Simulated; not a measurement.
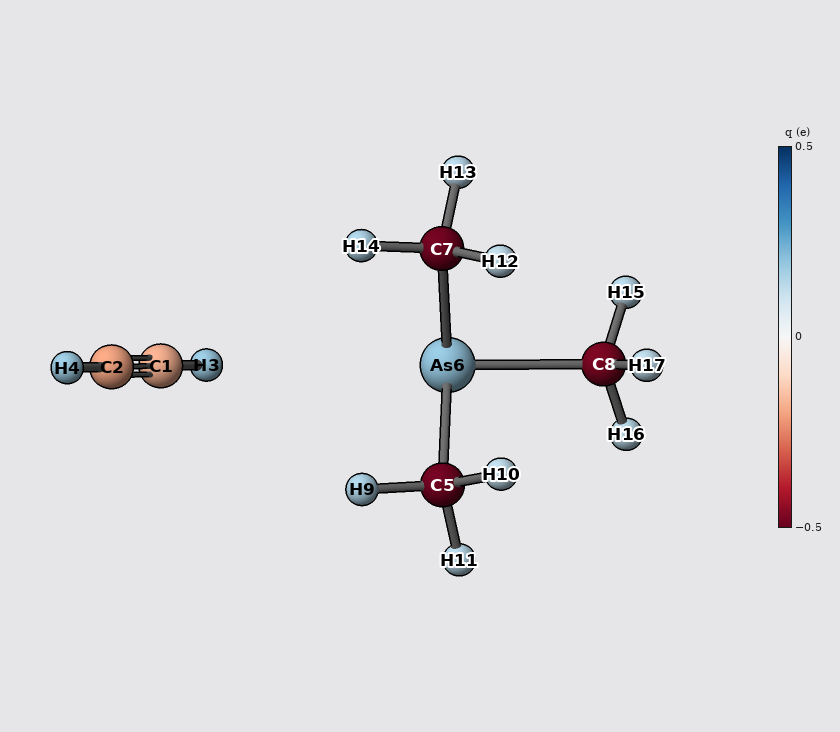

Atoms are coloured by their Mulliken charges. The geometry was computed by an optimisation with PBE0-D4/def2-TZVP. No frequency run is at hand to confirm it as a minimum. Level of theory: RKS PBE0-D4/def2-TZVP.

Give the Mulliken charges atom by atom.

```json
{"atom": "C1", "value (e)": "−0.18"}
{"atom": "C2", "value (e)": "−0.20"}
{"atom": "H3", "value (e)": "0.19"}
{"atom": "H4", "value (e)": "0.18"}
{"atom": "C5", "value (e)": "−0.48"}
{"atom": "As6", "value (e)": "0.19"}
{"atom": "C7", "value (e)": "−0.48"}
{"atom": "C8", "value (e)": "−0.47"}
{"atom": "H9", "value (e)": "0.15"}
{"atom": "H10", "value (e)": "0.13"}
{"atom": "H11", "value (e)": "0.14"}
{"atom": "H12", "value (e)": "0.13"}
{"atom": "H13", "value (e)": "0.14"}
{"atom": "H14", "value (e)": "0.16"}
{"atom": "H15", "value (e)": "0.14"}
{"atom": "H16", "value (e)": "0.14"}
{"atom": "H17", "value (e)": "0.13"}
```

Mulliken values depend strongly on the basis set and can even reverse the polarity of a bond.

The PBE0-D4/def2-TZVP relaxation behind this (17 atoms in its input) needed 11 s of wall time on one NVIDIA H100 GPU, with 2 threads (processor not recorded). The GPU was shared, so the time is rough. The program was a development build.
